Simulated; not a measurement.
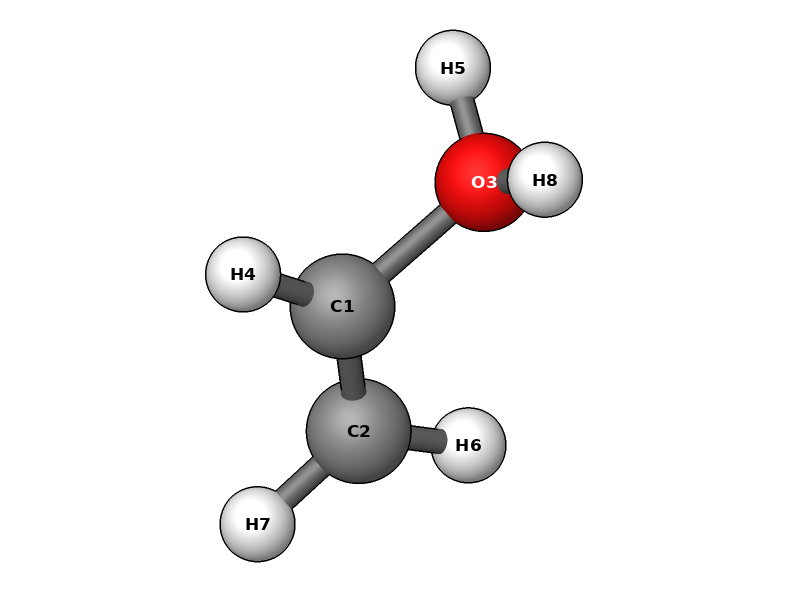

The questions are on Mulliken charges. Charge +1, singlet. The computed structure is the end point of a PBE0-D4/def2-TZVP optimisation. No frequency run is at hand to confirm it as a minimum. Method: RKS PBE0-D4/def2-TZVP.

List the Mulliken charges.

```json
{"atom": "C1", "value (e)": "−0.06"}
{"atom": "C2", "value (e)": "−0.19"}
{"atom": "O3", "value (e)": "−0.27"}
{"atom": "H4", "value (e)": "0.22"}
{"atom": "H5", "value (e)": "0.43"}
{"atom": "H6", "value (e)": "0.21"}
{"atom": "H7", "value (e)": "0.21"}
{"atom": "H8", "value (e)": "0.43"}
```

Mulliken values depend strongly on the basis set and can even reverse the polarity of a bond.

The PBE0-D4/def2-TZVP run behind this (8 atoms in its input) took 14 s on 2 threads of Arm Neoverse V1. The host was shared, so the time is rough. The program was a development build.
